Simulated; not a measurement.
**(BeTe)1(CuBr)2 [001] superlattice, started as zinc blende: from the cell to its phonons**

Wanted: phonon frequencies of (BeTe)1(CuBr)2 [001] superlattice, started as zinc blende and what follows from them.

Calculated with an electronic-structure code; DFT PBEsol, scalar-relativistic, plane waves, PAW.

The structure was built from a prototype and need not be the compound's stable phase.

## 1. Starting point

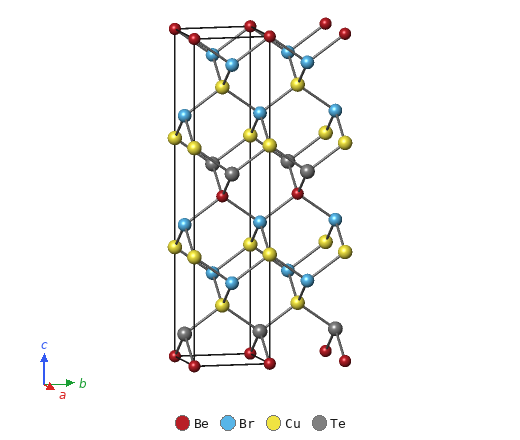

The cell as given, slightly off an axis (beryllium red, bromine blue, copper yellow, tellurium grey). 1×2×1 cells are drawn. This picture shows the conventional cell, with its axes. Some periodic images of atoms are drawn too.

Coordinates:

```cif
data_structure
_symmetry_space_group_name_H-M 'Imm2'
_symmetry_Int_Tables_number 44
_cell_length_a 4.0093
_cell_length_b 4.0093
_cell_length_c 17.0100
_cell_angle_alpha 90.000
_cell_angle_beta 90.000
_cell_angle_gamma 90.000
_cell_volume 273.43
loop_
_atom_site_label
_atom_site_type_symbol
_atom_site_symmetry_multiplicity
_atom_site_Wyckoff_symbol
_atom_site_fract_x
_atom_site_fract_y
_atom_site_fract_z
_atom_site_occupancy
Be1 Be 2 a 0.00000 0.00000 0.00000 1
Br1 Br 2 b 0.00000 0.50000 0.25000 1
Br2 Br 2 b 0.50000 0.00000 0.41667 1
Cu1 Cu 2 a 0.50000 0.50000 0.16667 1
Cu2 Cu 2 a 0.00000 0.00000 0.33333 1
Te1 Te 2 b 0.50000 0.00000 0.08333 1
```

## 2. Coarse relaxation

A rough relaxation comes first, because large forces or stress need no tight tolerances yet.

The input, input.yaml:

```yaml
crystal:
  lattice:
    - [2.835, 2.835, 0.0]
    - [-2.835, 2.835, 0.0]
    - [2.835, 0.0, 8.505]
  atoms:
    - { symbol: Be, position: [0.0, 0.0, 0.0] }
    - { symbol: Br, position: [0.75, 0.75, 0.5] }
    - { symbol: Br, position: [0.083333, 0.416667, 0.833333] }
    - { symbol: Cu, position: [0.333333, 0.666667, 0.333333] }
    - { symbol: Cu, position: [0.666667, 0.333333, 0.666667] }
    - { symbol: Te, position: [0.416667, 0.083333, 0.166667] }
kpoints:
  mp_grid: { grid: [6, 6, 6] }
hamiltonian:
  xc: pbesol
scf:
  occupations: { method: gaussian, width: 0.1 }
output:
  forces: true
  stress: true
  eigenvalues: true
relax:
  adjacent_minimum: "off"
  f_tol: 0.05
  max_steps: 80
  cell: { stress_tol: 0.5 }
```

Command:

```sh
$ dft run input.yaml --threads 4 --pin off --max-ram 14336MiB --backend cpu --events-out ev --progress --plain --runs-dir out
```

Numbers of over 12 decimals in the logs are rounded to 6 here.

Log:

```text
[...]
- [-2.874166, 2.874166, 1.1769403967594063e-17]
    - [2.833143, -0.041023, 8.253816]
  atoms:
    - { symbol: Be, position: [-0.00104174, 0.00104174, 0.00208349] }
    - { symbol: Br, position: [0.744715, 0.755285, 0.510571] }
    - { symbol: Br, position: [0.079746, 0.420254, 0.840508] }
    - { symbol: Cu, position: [0.336602, 0.663398, 0.326796] }
    - { symbol: Cu, position: [0.667325, 0.332675, 0.665350] }
    - { symbol: Te, position: [0.422654, 0.077346, 0.154693] }
[key lines of the parts left out:]
SCF converged after 7 iterations
Free energy (F): -25643.657902 eV
Fermi energy:    8.151459 eV
P = ⅓ Tr σ = 0.0723 GPa (0.723 kbar)
```

The job ended after 36 s (4 threads of Intel Xeon Platinum 8375C at 2.90GHz (Ice Lake), shared host; peak memory 0.65 GiB; 2.2 min of CPU time).

Relaxation path:

```tsv
step	energy less that of the first step (eV)	largest force component (eV/Å)	pressure (GPa)	volume (Å³)
1	0.0000	1.2325	-1.52	136.71
2	-0.0588	0.9604	1.19	130.72
3	-0.1418	0.1485	-0.31	133.25
4	-0.1452	0.0860	-0.08	132.72
5	-0.1469	0.0332	0.07	132.47
6*	-0.1458	0.0334	0.07	132.47
```

Relaxation steps marked * repeat the geometry before them on a plane-wave basis chosen anew for their cell, so energy and pressure can jump there.

The run keeps the 4 symmetry operations that it works with, so distortions that break them were not tested.

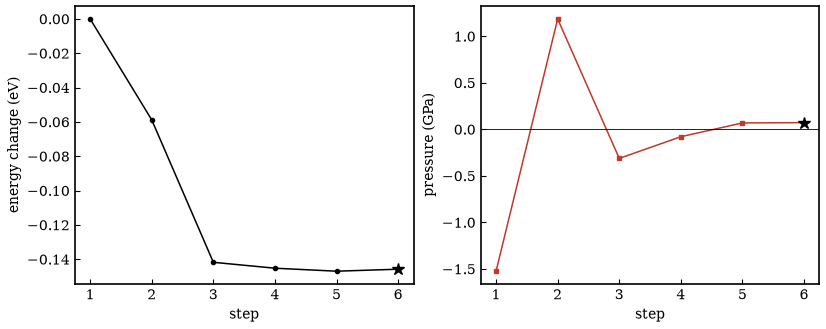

Energy and pressure along the relaxation. Stars mark steps on a basis chosen anew.

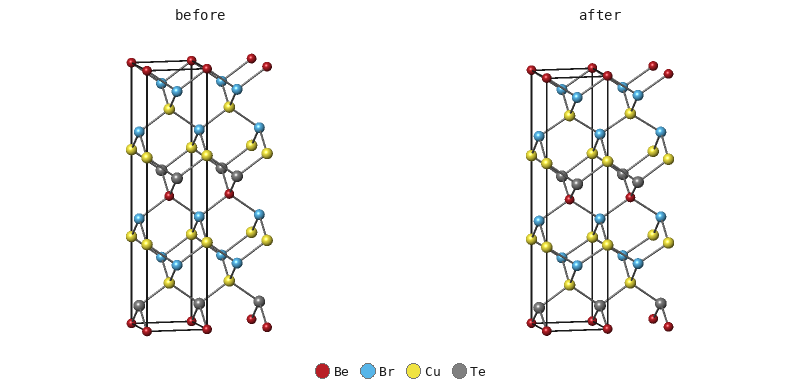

The structure before and after the relaxation, drawn at the same scale.

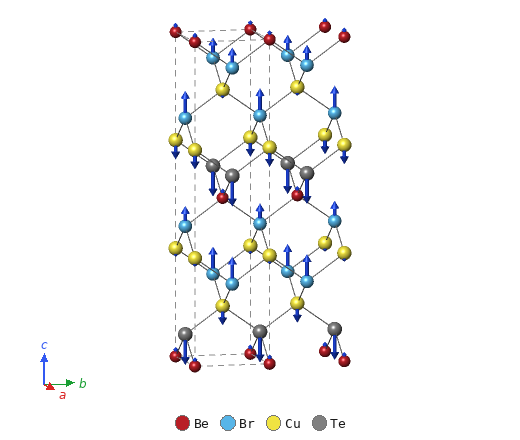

Displacements in the relaxation, exaggerated, measured against the changing cell; the longest in the cell stands for 0.10 Å. 1×2×1 conventional cells are drawn. Some periodic images of atoms are drawn too.

```tsv
conventional cell, symmetrised	before	after	change
a (Å)	4.009	3.949	-1.5 %
b (Å)	4.009	4.065	+1.4 %
c (Å)	17.010	16.508	-3.0 %
volume (Å³/atom)	22.79	22.08	-3.1 %
```

The atoms that moved most (Å, as changes of fractional coordinates times the final cell):

```tsv
atom	dx	dy	dz	length
Te6	0.000	0.000	-0.099	0.099
Br2	0.000	0.000	0.087	0.087
Br3	0.000	0.000	0.059	0.059
Cu4	0.000	0.000	-0.054	0.054
Be1	0.000	0.000	0.017	0.017
Cu5	0.000	0.000	-0.011	0.011
```

The relaxed structure:

```xyz
6
Lattice="2.7921 2.7921 0.0000 -2.8742 2.8742 0.0000 2.8331 -0.0410 8.2538" Properties=species:S:1:pos:R:3 pbc="T T T"
Be    0.0000    0.0000    0.0172
Br    1.3550    4.2292    4.2142
Br    1.3961    1.3961    6.9374
Cu   -0.0410    2.8331    2.6973
Cu    2.7921    2.7921    5.4917
Te    1.3961    1.3961    1.2768
```

This step gave:

* pressure: 0.07229 GPa
* volume per atom: 22.08 Å³
* gap on the k-mesh: 0.3433 eV
* direct gap on mesh: 0.4475 eV

In this step the volume went from 22.79 to 22.08 Å³/atom.

## 3. Bringing the structure to rest

Harmonic phonons are second derivatives at a point where the forces vanish, and they are wanted at zero stress, so atoms and cell are relaxed first.

The input, input.yaml:

```yaml
crystal:
  lattice:
    - [2.7921196089, 2.7921196089, 0.0]
    - [-2.8741655455, 2.8741655455, 0.0]
    - [2.8331425772, -0.0410229683, 8.2538157212]
  atoms:
    - { symbol: Be, position: [-0.0010417442, 0.0010417442, 0.0020834885] }
    - { symbol: Br, position: [0.7447147393, 0.7552852607, 0.5105705214] }
    - { symbol: Br, position: [0.0797462353, 0.4202537647, 0.8405075294] }
    - { symbol: Cu, position: [0.3366019711, 0.6633980289, 0.3267960578] }
    - { symbol: Cu, position: [0.6673252453, 0.3326747547, 0.6653495095] }
    - { symbol: Te, position: [0.4226535533, 0.0773464467, 0.1546928934] }
kpoints:
  mp_grid: { grid: [8, 8, 8] }
hamiltonian:
  xc: pbesol
scf:
  occupations: { method: gaussian, width: 0.02 }
output:
  forces: true
  stress: true
  eigenvalues: true
relax:
  adjacent_minimum: "off"
  f_tol: 0.005
  max_steps: 80
  cell: { stress_tol: 0.05 }
```

Log:

```text
[...]
Crystal: 6 atoms, lattice volume = 132.474 Å³
Basis set: ecut = 420 eV, 2607 PW (Γ), exchange–correlation on 54×60×120 points (8 copies of the dense FFT grid, shifted against one another)
Bands: 42, of which v1, the nominal top of the filled ones, is band 35 counted from 1 (34 counted from 0)
Symmetry: 4 space group operations
[...]
k-points: 95 of 512 (time reversal used)
[...]
- [2.793622, 2.793622, 0]
    - [-2.874275, 2.874275, 0]
    - [2.833948, -0.040327, 8.261671]
  atoms:
    - { symbol: Be, position: [-0.00108426, 0.00108426, 0.00216852] }
    - { symbol: Br, position: [0.744599, 0.755401, 0.510803] }
    - { symbol: Br, position: [0.079433, 0.420567, 0.841134] }
    - { symbol: Cu, position: [0.336714, 0.663286, 0.326573] }
    - { symbol: Cu, position: [0.667813, 0.332187, 0.664375] }
    - { symbol: Te, position: [0.422527, 0.077473, 0.154947] }
[key lines of the parts left out:]
SCF converged after 7 iterations
Free energy (F): -25643.661887 eV
Fermi energy:    8.108110 eV
P = ⅓ Tr σ = -0.0045 GPa (-0.045 kbar)
```

The job ended after 56 s (4 threads; peak memory 0.8 GiB; 3.5 min of CPU time).

Relaxation path:

```tsv
step	energy less that of the first step (eV)	largest force component (eV/Å)	pressure (GPa)	volume (Å³)
1	0.0000	0.0331	0.07	132.47
2	-0.0001	0.0262	0.02	132.59
3	-0.0002	0.0072	-0.01	132.67
4	-0.0003	0.0040	0.00	132.68
5*	-0.0003	0.0040	0.00	132.68
```

Relaxation steps marked * repeat the geometry before them on a plane-wave basis chosen anew for their cell, so energy and pressure can jump there.

Forces are held to the 4 operations that the run works with; a distortion that breaks them can't arise in this run.

```tsv
conventional cell, symmetrised	before	after	change
a (Å)	3.949	3.951	+0.1 %
b (Å)	4.065	4.065	+0.0 %
c (Å)	16.508	16.523	+0.1 %
volume (Å³/atom)	22.08	22.11	+0.2 %
```

Final coordinates:

```xyz
6
Lattice="2.7936 2.7936 0.0000 -2.8743 2.8743 0.0000 2.8339 -0.0403 8.2617" Properties=species:S:1:pos:R:3 pbc="T T T"
Be    0.0000    0.0000    0.0179
Br    1.3565    4.2308    4.2201
Br    1.3968    1.3968    6.9492
Cu   -0.0403    2.8339    2.6980
Cu    2.7936    2.7936    5.4888
Te    1.3968    1.3968    1.2801
```

This step gave:

| Item | Value |
| --- | --- |
| pressure | -0.004538 GPa |
| gap on the k-mesh | 0.3373 eV |
| volume per atom | 22.11 Å³ |
| direct gap on mesh | 0.4414 eV |

In this step the volume went from 22.08 to 22.11 Å³/atom.

## 4. Tight relaxation

Phonons need a cell at rest on their own settings, so the relaxation is repeated with tight tolerances on forces and stress on the k mesh and occupations of the first response run.

The input, input.yaml:

```yaml
crystal:
  lattice:
    - [2.7936217231, 2.7936217231, 0.0]
    - [-2.8742751507, 2.8742751507, 0.0]
    - [2.8339484369, -0.0403267138, 8.2616705313]
  atoms:
    - { symbol: Be, position: [-0.0010842577, 0.0010842577, 0.0021685154] }
    - { symbol: Br, position: [0.7445987471, 0.7554012529, 0.5108025058] }
    - { symbol: Br, position: [0.0794327622, 0.4205672378, 0.8411344756] }
    - { symbol: Cu, position: [0.3367135605, 0.6632864395, 0.326572879] }
    - { symbol: Cu, position: [0.6678125098, 0.3321874902, 0.6643749805] }
    - { symbol: Te, position: [0.4225266782, 0.0774733218, 0.1549466437] }
kpoints:
  mp_grid: { grid: [8, 8, 8] }
hamiltonian:
  xc: pbesol
scf:
  occupations: { method: fixed }
output:
  forces: true
  stress: true
  eigenvalues: true
relax:
  adjacent_minimum: "off"
  f_tol: 0.001
  max_steps: 60
  cell: { stress_tol: 0.01 }
```

Log:

```text
[...]
Crystal: 6 atoms, lattice volume = 132.676 Å³
Basis set: ecut = 420 eV, 2607 PW (Γ), exchange–correlation on 54×60×120 points (8 copies of the dense FFT grid, shifted against one another)
Bands: 42, of which v1, the nominal top of the filled ones, is band 35 counted from 1 (34 counted from 0)
Symmetry: 4 space group operations
[...]
k-points: 95 of 512 (time reversal used)
[...]
- [2.793383, 2.793383, 0]
    - [-2.874470, 2.874470, 0]
    - [2.833926, -0.040543, 8.261305]
  atoms:
    - { symbol: Be, position: [-0.00110408, 0.00110408, 0.00220816] }
    - { symbol: Br, position: [0.744598, 0.755402, 0.510804] }
    - { symbol: Br, position: [0.079415, 0.420585, 0.841169] }
    - { symbol: Cu, position: [0.336739, 0.663261, 0.326521] }
    - { symbol: Cu, position: [0.667811, 0.332189, 0.664379] }
    - { symbol: Te, position: [0.422541, 0.077459, 0.154919] }
[key lines of the parts left out:]
SCF converged after 10 iterations
Free energy (F): -25643.661887 eV
Fermi energy:    7.937854 eV
P = ⅓ Tr σ = 0.0010 GPa (0.010 kbar)
```

Wall time 45 s (4 threads); peak memory 0.79 GiB.

Little changed from the start: no atom moved by 0.005 Å and no cell edge by 0.1 %.

This step gave:

| Property | Result |
| --- | --- |
| pressure | 0.001029 GPa |
| gap on the k-mesh | 0.3388 eV |
| direct gap on mesh | 0.4428 eV |

The largest force component left is 0.48 meV/Å and the pressure is 0.001 GPa, within the tolerances set. The cell now holds 22.11 Å³/atom.

[end of part 1 of 2]

[Logs are printed without paths, hosts, clocks, repeated set-up lines and the standing remarks that a program may print on its own settings, such as how far it seeks lower states.]

[Hosts, paths, dates, database ids (printed as entryN), source tags and the programs' standing remarks are cut or masked in the printed files.]
